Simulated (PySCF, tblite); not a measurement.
# C₅H₁₄GaNO: geometry, infrared bands and NMR shifts

Aim: predict the infrared bands and NMR shifts of C₅H₁₄GaNO (`C[C@H](OC1CC1)[GaH2-][NH3+]`).

Programs: tblite 0.8.0 and PySCF 2.14.0, with density-fitted response routines of our own. Each step states its level of theory. These are calculated values for one molecule in the gas phase, unless marked as measured. Atoms are numbered from 0 throughout.

## 1. Starting geometry

22 atoms, charge 0, multiplicity 1; geometry from: force field or distance geometry start.

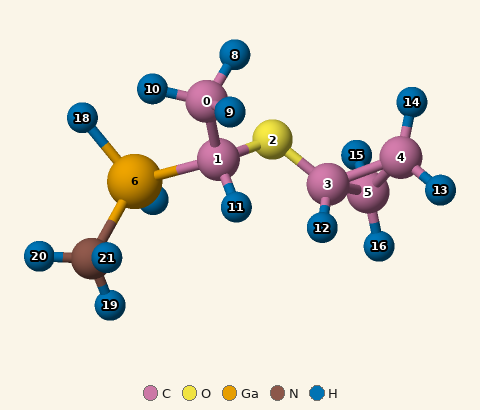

The starting geometry (carbon pink, oxygen yellow, gallium amber, nitrogen brown, hydrogen blue), atoms numbered.

## 2. Geometry optimisation with GFN2-xTB

Job settings and geometry (Å):

```
{"job": {"kind": "relax", "xc": "GFN2-xTB", "basis": "xTB"}, "charge": 0, "multiplicity": 1}
C      0.661400    -2.051300     0.218200
C      0.437200    -0.553400     0.046900
O     -0.859300    -0.401100    -0.389200
C     -1.628800     0.337200     0.504400
C     -3.091000     0.015300     0.704800
C     -2.679600     1.189800    -0.166300
Ga     1.745600     0.293300    -1.194900
N      3.129000     1.044700    -0.074800
H     -0.169500    -2.582000    -0.325300
H      0.574600    -2.382400     1.280500
H      1.597200    -2.333000    -0.250800
H      0.482700    -0.037100     1.046500
H     -1.123700     0.666600     1.429100
H     -3.514000     0.325300     1.692100
H     -3.568100    -0.836300     0.201600
H     -2.874000     1.006500    -1.237200
H     -2.700600     2.224200     0.221200
H      1.064400     1.420000    -2.108600
H      2.408000    -0.827000    -2.131800
H      2.901800     2.034300     0.184300
H      4.055400     0.965700    -0.488000
H      3.140900     0.500000     0.836800
```

Started as:

```bash
> OMP_NUM_THREADS=1 python probes_run.py task.json out
```

One launch serves the whole session: the jobs run in the order shown.

The program printed:

```text
step      E/eV     max force
  0    -705.47899    2.802
  1    -705.83718    2.109
  2    -706.03878    1.230
  3    -706.15027    0.712
  4    -706.24792    0.614
  5    -706.31159    0.422
  6    -706.34650    0.326
  7    -706.36724    0.345
  8    -706.38463    0.336
  9    -706.39889    0.260
 10    -706.41279    0.213
 11    -706.42484    0.206
 12    -706.43442    0.231
 13    -706.44236    0.232
 14    -706.44919    0.217
 15    -706.45437    0.157
 16    -706.45868    0.138
 17    -706.46295    0.172
 18    -706.46736    0.174
 19    -706.47146    0.145
 20    -706.47528    0.130
 21    -706.47995    0.159
 22    -706.48724    0.207
 23    -706.49774    0.250
 24    -706.51018    0.302
 25    -706.52453    0.280
 26    -706.54054    0.307
 27    -706.55651    0.275
 28    -706.57493    0.296
 29    -706.59294    0.290
 30    -706.60835    0.301
 31    -706.62382    0.317
 32    -706.63511    0.510
 33    -706.65609    0.385
 34    -706.67533    0.307
 35    -706.69407    0.250
 36    -706.70898    0.298
 37    -706.73052    0.294
 38    -706.75197    0.265
 39    -706.76333    0.457
 40    -706.77318    0.436
 41    -706.79394    0.238
 42    -706.80756    0.181
 43    -706.82799    0.207
 44    -706.83714    0.183
 45    -706.84428    0.139
 46    -706.84811    0.108
 47    -706.85072    0.112
 48    -706.85351    0.116
 49    -706.85676    0.133
 50    -706.85937    0.105
 51    -706.86118    0.094
 52    -706.86247    0.070
 53    -706.86360    0.067
 54    -706.86472    0.071
 55    -706.86574    0.073
 56    -706.86666    0.072
 57    -706.86754    0.062
 58    -706.86839    0.078
 59    -706.86916    0.067
 60    -706.86984    0.058
 61    -706.87049    0.064
 62    -706.87119    0.062
 63    -706.87197    0.069
 64    -706.87285    0.093
 65    -706.87386    0.090
 66    -706.87496    0.098
 67    -706.87600    0.100
 68    -706.87686    0.078
 69    -706.87771    0.072
 70    -706.87864    0.072
 71    -706.87963    0.077
 72    -706.88036    0.063
 73    -706.88080    0.044
 74    -706.88114    0.036
 75    -706.88158    0.054
 76    -706.88212    0.061
 77    -706.88263    0.054
 78    -706.88300    0.035
 79    -706.88328    0.037
 80    -706.88357    0.042
 81    -706.88390    0.045
 82    -706.88424    0.045
 83    -706.88455    0.040
 84    -706.88484    0.043
 85    -706.88517    0.043
 86    -706.88556    0.052
 87    -706.88597    0.042
 88    -706.88632    0.043
 89    -706.88661    0.038
 90    -706.88688    0.046
 91    -706.88719    0.046
 92    -706.88755    0.049
 93    -706.88797    0.061
 94    -706.88841    0.053
 95    -706.88892    0.050
 96    -706.88944    0.046
 97    -706.89002    0.057
 98    -706.89064    0.072
 99    -706.89145    0.084
100    -706.89239    0.089
101    -706.89331    0.069
102    -706.89384    0.079
103    -706.89437    0.049
104    -706.89473    0.041
105    -706.89529    0.047
106    -706.89584    0.052
107    -706.89623    0.037
108    -706.89649    0.031
109    -706.89671    0.031
110    -706.89698    0.036
111    -706.89724    0.040
112    -706.89746    0.038
113    -706.89762    0.032
114    -706.89779    0.028
115    -706.89797    0.028
116    -706.89823    0.035
117    -706.89849    0.036
118    -706.89875    0.032
119    -706.89900    0.035
120    -706.89934    0.041
121    -706.89986    0.062
122    -706.90067    0.077
123    -706.90170    0.075
124    -706.90276    0.078
125    -706.90371    0.078
126    -706.90457    0.112
127    -706.90579    0.086
128    -706.90835    0.115
129    -706.91093    0.117
130    -706.91424    0.152
131    -706.91815    0.176
132    -706.92569    0.251
133    -706.90149    1.175
134    -706.94070    0.345
135    -706.94695    0.282
136    -706.95746    0.151
137    -706.96759    0.168
138    -706.97193    0.256
139    -706.97526    0.263
140    -706.98072    0.154
141    -706.98624    0.113
142    -706.99244    0.129
143    -706.99551    0.112
144    -706.99932    0.107
145    -707.00205    0.145
146    -707.00421    0.095
147    -707.00579    0.088
148    -707.00709    0.076
149    -707.00882    0.087
150    -707.01033    0.097
151    -707.01235    0.123
152    -707.01438    0.093
153    -707.01661    0.102
154    -707.01852    0.112
155    -707.02031    0.093
156    -707.02196    0.096
157    -707.02334    0.076
158    -707.02468    0.086
159    -707.02613    0.076
160    -707.02768    0.082
161    -707.02940    0.093
162    -707.03116    0.097
163    -707.03332    0.108
164    -707.03564    0.097
165    -707.03833    0.081
166    -707.03995    0.092
167    -707.04205    0.120
168    -707.04366    0.113
169    -707.04512    0.082
170    -707.04633    0.109
171    -707.04747    0.107
172    -707.04873    0.134
173    -707.05005    0.104
174    -707.05164    0.071
175    -707.05242    0.056
176    -707.05349    0.072
177    -707.05428    0.058
178    -707.05491    0.057
179    -707.05527    0.040
180    -707.05560    0.043
181    -707.05596    0.035
182    -707.05628    0.048
183    -707.05651    0.031
184    -707.05667    0.030
185    -707.05683    0.025
186    -707.05700    0.042
187    -707.05716    0.041
188    -707.05730    0.026
189    -707.05747    0.028
190    -707.05769    0.033
191    -707.05791    0.039
192    -707.05809    0.034
193    -707.05827    0.041
194    -707.05847    0.048
195    -707.05871    0.048
196    -707.05897    0.042
197    -707.05927    0.039
198    -707.05963    0.049
199    -707.06009    0.050
200    -707.06056    0.048
201    -707.06097    0.047
202    -707.06131    0.053
203    -707.06168    0.048
204    -707.06205    0.043
205    -707.06232    0.046
206    -707.06249    0.034
207    -707.06265    0.028
208    -707.06279    0.021
209    -707.06290    0.029
210    -707.06299    0.028
211    -707.06307    0.020
212    -707.06315    0.021
213    -707.06321    0.016
214    -707.06327    0.020
215    -707.06335    0.023
216    -707.06346    0.031
217    -707.06359    0.040
218    -707.06372    0.044
219    -707.06383    0.023
220    -707.06392    0.032
221    -707.06400    0.026
222    -707.06409    0.024
223    -707.06416    0.026
224    -707.06423    0.020
225    -707.06433    0.026
226    -707.06443    0.020
227    -707.06451    0.022
228    -707.06458    0.019
229    -707.06463    0.022
230    -707.06469    0.018
231    -707.06475    0.016
232    -707.06479    0.016
233    -707.06483    0.015
234    -707.06487    0.011
235    -707.06490    0.011
236    -707.06493    0.011
237    -707.06495    0.010
238    -707.06498    0.011
239    -707.06501    0.015
240    -707.06505    0.014
241    -707.06510    0.016
242    -707.06515    0.014
243    -707.06519    0.015
244    -707.06523    0.014
245    -707.06527    0.020
246    -707.06530    0.021
247    -707.06533    0.013
248    -707.06535    0.009
```

The steps of the relaxation: (not every step is listed)

```
step  energy from step 0 (eV)  largest force (eV/Å)
   0                   0.0000                2.8024
   1                  -0.3582                2.1090
   2                  -0.5598                1.2304
   3                  -0.6713                0.7121
   4                  -0.7689                0.6137
   5                  -0.8326                0.4217
   6                  -0.8675                0.3260
   7                  -0.8883                0.3452
   8                  -0.9056                0.3359
  31                  -1.1448                0.3175
  54                  -1.3857                0.0710
  77                  -1.4036                0.0539
 100                  -1.4134                0.0886
 123                  -1.4227                0.0745
 146                  -1.5252                0.0948
 169                  -1.5661                0.0823
 192                  -1.5791                0.0336
 215                  -1.5844                0.0225
 238                  -1.5860                0.0110
 243                  -1.5862                0.0149
 244                  -1.5862                0.0145
 245                  -1.5863                0.0199
 246                  -1.5863                0.0210
 247                  -1.5863                0.0132
 248                  -1.5864                0.0092
```

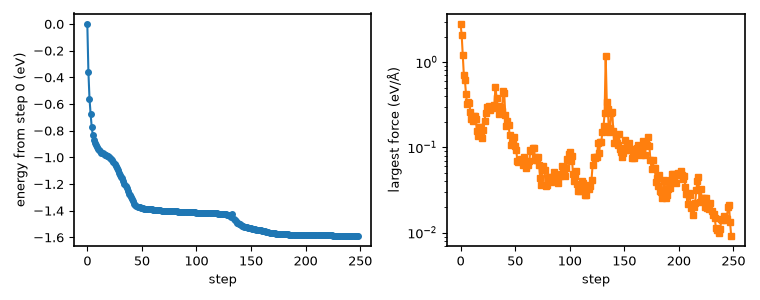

Energy and largest force along the relaxation.

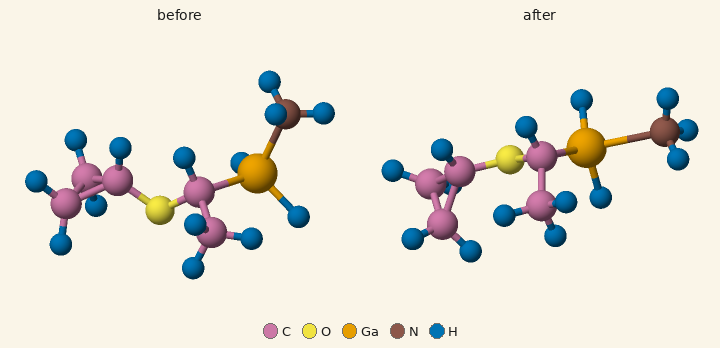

The geometry before (left) and after (right).

Close pairs (by a distance rule), those that changed most:

```
   bond  before (Å)  after (Å)  change (Å)
 O2–Ga6       2.814      2.109      -0.704
 Ga6–N7       1.932      2.236      +0.303
  C1–O2       1.376      1.477      +0.101
Ga6–H17       1.603      1.540      -0.062
Ga6–H18       1.604      1.546      -0.057
 N7–H21       1.062      1.018      -0.044
 C4–H13       1.118      1.080      -0.038
  C0–H8       1.126      1.091      -0.035
```

The final coordinates are the input of the step that follows.

## 3. Harmonic vibrations with GFN2-xTB

Job settings and geometry (Å):

```
{"job": {"kind": "ir", "xc": "GFN2-xTB", "basis": "xTB"}, "charge": 0, "multiplicity": 1}
C      0.372213    -1.630932     0.820415
C      0.591188    -0.122893     0.829900
O     -0.509680     0.592413     0.153444
C     -1.801015     0.404277     0.642306
C     -2.718879    -0.563167    -0.046316
C     -2.921672     0.916897    -0.202271
Ga     1.375453     0.807141    -0.768370
N      3.592782     0.528269    -0.825605
H      0.308061    -1.989259    -0.208120
H     -0.539112    -1.919665     1.346613
H      1.218225    -2.115886     1.306525
H      0.615661     0.225412     1.873565
H     -1.864768     0.508781     1.724071
H     -3.422359    -1.126130     0.548420
H     -2.320542    -1.099585    -0.894310
H     -2.645172     1.360781    -1.146982
H     -3.763951     1.385647     0.282652
H      1.433560     2.346129    -0.789384
H      1.139955     0.053044    -2.097514
H      4.060497     0.972561    -0.038782
H      3.949961     0.944661    -1.682321
H      3.839184    -0.459112    -0.828786
```

The program printed:

```text
mode    cm-1     km/mol
  1      54.9     12.56
  2      57.7      7.70
  3      74.5      6.80
  4      93.4      0.31
  5     111.4      2.13
  6     117.4      2.67
  7     161.6      0.22
  8     217.8      2.31
  9     256.5      0.65
 10     271.7     69.21
 11     288.3      1.30
 12     336.0      4.89
 13     360.3     57.92
 14     399.6      8.75
 15     432.8    170.15
 16     490.8     52.56
 17     543.8     62.24
 18     559.9     14.08
 19     620.1    252.68
 20     705.7    394.05
 21     788.8      8.64
 22     815.2     13.15
 23     860.3      3.09
 24     891.2     37.84
 25     959.2     17.01
 26     982.3     13.48
 27    1016.3      6.88
 28    1038.4     41.90
 29    1064.6      1.66
 30    1076.5      1.18
 31    1085.9      5.15
 32    1091.8      6.07
 33    1150.0      6.20
 34    1151.8     50.62
 35    1194.5     54.48
 36    1206.8    230.78
 37    1250.7      1.95
 38    1307.6      7.63
 39    1350.0     34.13
 40    1394.3      2.49
 41    1418.3      0.49
 42    1470.0     14.26
 43    1487.1      3.18
 44    1492.4     39.14
 45    1494.6     32.77
 46    1498.6      2.08
 47    1704.3    173.09
 48    1758.7    579.83
 49    2832.3    103.91
 50    2966.3     34.62
 51    2975.2     78.49
 52    2984.3     30.47
 53    3007.5     41.69
 54    3082.1     19.66
 55    3086.9     22.16
 56    3093.8      0.49
 57    3112.1     55.84
 58    3364.7     39.25
 59    3387.6      7.62
 60    3390.7      8.85
```

Which atoms move in the most intense modes:

```
cm⁻¹  km/mol                                  atoms
 433   170.2                     H17 26 %, H18 20 %
 620   252.7                     H18 49 %, H17 45 %
 706   394.1                     H18 51 %, H17 44 %
1207   230.8  H21 27 %, H20 27 %, H19 27 %, N7 15 %
1704   173.1                     H18 81 %, H17 18 %
1759   579.8                     H17 80 %, H18 18 %
2832   103.9                               H11 93 %
2975    78.5                       H9 68 %, H8 21 %
```

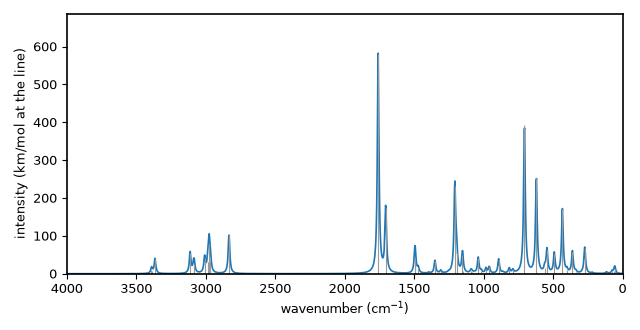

The infrared spectrum from these modes, unscaled. Lines are broadened to a width of 14 cm⁻¹ (Lorentzian).

## 4. NMR shieldings: PBE0/pcSseg-1

Settings changed since step 3:

```diff
@@ -1,2 +1,2 @@
-{"job": {"kind": "ir", "xc": "GFN2-xTB", "basis": "xTB"}, "charge": 0, "multiplicity": 1}
+{"job": {"kind": "nmr", "xc": "PBE0", "basis": "pcSseg-1"}, "charge": 0, "multiplicity": 1}
 C      0.372213    -1.630932     0.820415
```

Level: GIAO PBE0/pcSseg-1 NMR shielding, non-relativistic, gas phase.

The program printed:

```text
coarse grid: 78224 points
cycle   1  E = -2252.7096618156  dE =  3.137e-01  |g| = 1.079e+00  |ddm| = 4.110e+00
cycle   2  E = -2252.6276371258  dE =  8.202e-02  |g| = 1.294e+00  |ddm| = 1.483e+00
cycle   3  E = -2252.8372567225  dE = -2.096e-01  |g| = 1.800e-01  |ddm| = 9.916e-01
cycle   4  E = -2252.8421406412  dE = -4.884e-03  |g| = 7.416e-02  |ddm| = 1.673e-01
cycle   5  E = -2252.8430211926  dE = -8.806e-04  |g| = 1.172e-02  |ddm| = 6.362e-02
cycle   6  E = -2252.8430463567  dE = -2.516e-05  |g| = 3.281e-03  |ddm| = 1.308e-02
cycle   7  E = -2252.8430486350  dE = -2.278e-06  |g| = 7.774e-04  |ddm| = 2.943e-03
final grid: 166744 points
cycle   8  E = -2252.8429756245  dE = -5.285e-08  |g| = 9.046e-04  |ddm| = 2.956e-03
cycle   9  E = -2252.8429755075  dE =  1.170e-07  |g| = 1.137e-03  |ddm| = 1.832e-03
cycle  10  E = -2252.8429758217  dE = -3.142e-07  |g| = 8.469e-05  |ddm| = 1.019e-03
cycle  11  E = -2252.8429758232  dE = -1.476e-09  |g| = 2.137e-05  |ddm| = 8.795e-05
cycle  12  E = -2252.8429758232  dE = -7.458e-11  |g| = 5.168e-06  |ddm| = 2.214e-05
converged SCF energy = -2252.8429758232

GIAO shielding tensors (ppm)
atom      isotropic    diamagn.    paramagn.     s11        s22        s33       span
  0 C      163.694     250.289     -86.595    150.382    159.905    180.794     30.412
  1 C      109.430     252.161    -142.731     71.840     87.032    169.417     97.577
  2 O      282.396     405.871    -123.475    265.257    273.592    308.339     43.082
  3 C      132.027     238.543    -106.516     93.279     94.219    208.582    115.302
  4 C      177.104     254.875     -77.771    145.266    173.172    212.873     67.607
  5 C      182.476     257.593     -75.117    152.514    176.308    218.604     66.090
  6 Ga    1590.673    2640.770   -1050.097   1397.844   1570.206   1803.969    406.126
  7 N      234.835     316.421     -81.586    226.647    233.544    244.314     17.667
  8 H       30.153      33.061      -2.908     26.824     29.026     34.608      7.784
  9 H       29.331      32.462      -3.131     24.702     29.245     34.045      9.343
 10 H       30.516      31.086      -0.570     26.359     28.113     37.077     10.718
 11 H       27.883      34.030      -6.147     23.926     27.881     31.841      7.915
 12 H       28.972      30.707      -1.735     23.156     27.548     36.211     13.055
 13 H       31.388      30.947       0.441     26.067     26.703     41.393     15.325
 14 H       31.185      33.180      -1.995     26.587     29.178     37.791     11.203
 15 H       31.095      32.827      -1.732     25.162     29.363     38.759     13.597
 16 H       31.323      30.595       0.729     25.383     26.689     41.899     16.516
 17 H       27.799      31.602      -3.802     20.120     24.559     38.718     18.598
 18 H       27.989      32.172      -4.183     20.783     25.422     37.762     16.979
 19 H       30.139      28.684       1.455     23.968     26.503     39.946     15.977
 20 H       30.240      27.752       2.488     23.977     26.208     40.534     16.556
 21 H       30.094      29.546       0.547     23.535     27.377     39.369     15.834
```

It took 29 s on 1 thread of AMD EPYC 9R45, shared host; peak memory 1 GiB.

Shifts follow as δ = σ(reference) − σ, with reference shieldings (ppm) from runs at the same level and on the same kind of geometry: 1H TMS 31.72, 13C TMS 186.9, 15N NH3 267.7, 17O H2O 336.1. The references are single molecules in the gas phase, so shifts against H2O, NH3, PH3, H3PO4 or CFCl3 are not on the usual liquid scales and can be off by tens of ppm. Atoms listed in one row are averaged.

```
        atoms                                     environment  σ (ppm)  δ (ppm)
           C1                       sp3 CH bonded to Ga and O    109.4     77.5
           C3                      three-membered-ring carbon    132.0     54.9
           C0                                   methyl carbon    163.7     23.2
           C4                      three-membered-ring carbon    177.1      9.8
           C5                      three-membered-ring carbon    182.5      4.4
          H17                                                    27.80     3.92
          H11        hydrogen on an sp3 CH bonded to Ga and O    27.88     3.83
          H18                                                    27.99     3.73
          H12        hydrogen on a three-membered-ring carbon    28.97     2.75
  H8, H9, H10                     hydrogen on a methyl carbon    30.00     1.72
H19, H20, H21  hydrogen on a donor nitrogen of a Lewis adduct    30.16     1.56
          H15        hydrogen on a three-membered-ring carbon    31.09     0.62
          H14        hydrogen on a three-membered-ring carbon    31.19     0.53
          H16        hydrogen on a three-membered-ring carbon    31.32     0.39
          H13        hydrogen on a three-membered-ring carbon    31.39     0.33
           O2                                                    282.4     53.7
          Ga6                                                     1591        –
           N7                donor nitrogen of a Lewis adduct    234.8     32.9
```

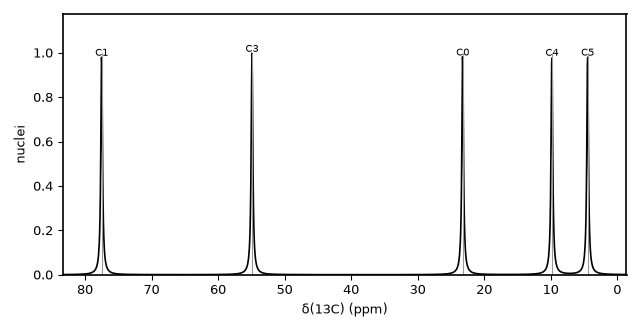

13C lines at the computed shifts, without couplings. Lines are broadened to a width of 0.29 ppm (Lorentzian).

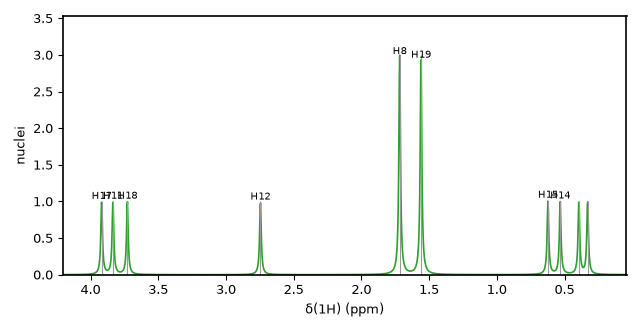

1H lines at the computed shifts, without couplings. Lines are broadened to a width of 0.01 ppm (Lorentzian).

Charges from the same density, by scheme (e):

```
atoms  Mulliken    IAO  Hirshfeld  ESP fit
   C0     -0.22  -0.42      -0.14     0.00
   C1     -0.34  -0.21      -0.09    -0.15
   O2     -0.59  -0.35      -0.11    -0.28
   C3      0.08   0.06       0.03     0.21
   C4     -0.23  -0.32      -0.10    -0.09
   C5     -0.21  -0.30      -0.10    -0.61
  Ga6      0.62   0.40       0.25     0.48
   N7     -0.48  -0.60      -0.18    -0.80
```

IAO charges:

C0 -0.42; C1 -0.21; O2 -0.35; C3 0.06; C4 -0.32; C5 -0.30; Ga6 0.40; N7 -0.60; H8 0.14; H9 0.13; H10 0.14; H11 0.11; H12 0.13; H13 0.15; H14 0.16; H15 0.16; H16 0.15; H17 -0.17; H18 -0.18; H19 0.28; H20 0.28; H21 0.27

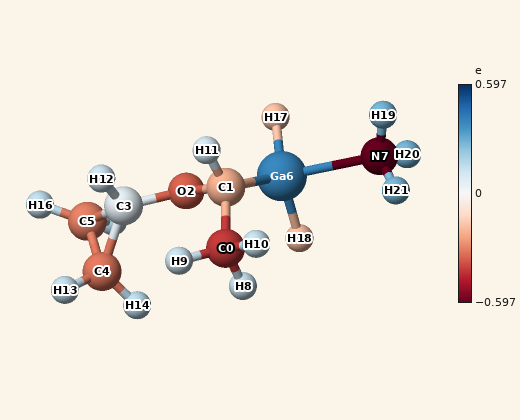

IAO charges, as colours on the atoms.

Mayer bond orders: C0–C1 1.04, C1–O2 0.74, O2–C3 0.90, C3–C4 0.96, C4–C5 0.97, C1–Ga6 0.65, Ga6–N7 0.27, C5–C3 0.98.

Ring of atoms C3, C4, C5: NICS(0) -40.1, NICS(1) -8.4, NICS(1)zz -20.6 ppm (means of both faces).

The two faces differ (NICS(1)zz -17.2 and -23.9 ppm).

In rings of three or four atoms NICS is ruled by the nearby σ bonds, so it says little on aromaticity.

## 5. What came out

| quantity | value |
| --- | --- |
| strongest single infrared mode (GFN2-xTB) | 1759 cm⁻¹, 580 km/mol |
| zero-point energy (GFN2-xTB) | 110.7 kcal/mol |
| 13C shifts against TMS (PBE0/pcSseg-1) | 77.5, 54.9, 23.2, 9.8, 4.4 ppm |
| 1H shifts against TMS (PBE0/pcSseg-1, means over atoms taken as alike) | 3.92, 3.83, 3.73, 2.75, 1.72, 1.56, 0.62, 0.53, 0.39, 0.33 ppm |
| 17O shifts against H2O (PBE0/pcSseg-1) | 53.7 ppm |
| 15N shifts against NH3 (PBE0/pcSseg-1) | 32.9 ppm |
| shieldings of Ga (PBE0/pcSseg-1) | Ga6 1590.7 ppm |

What this shows: Over 248 steps the energy fell by 1.586 eV; of the close pairs, O2–Ga6 changed most, 2.814 to 2.109 Å. All 60 modes are real, so the xTB geometry is a minimum. The strongest single mode, at 1759 cm⁻¹, moves mainly H17. Unscaled tight-binding wavenumbers are off by several per cent, some by more. Its intensities can rank the bands wrongly. At PBE0/pcSseg-1: The largest span, 406 ppm, is at Ga6, where the paramagnetic term is -1050 ppm. Spin-orbit coupling is left out, which matters for shieldings and couplings at and beside the heavy atoms.
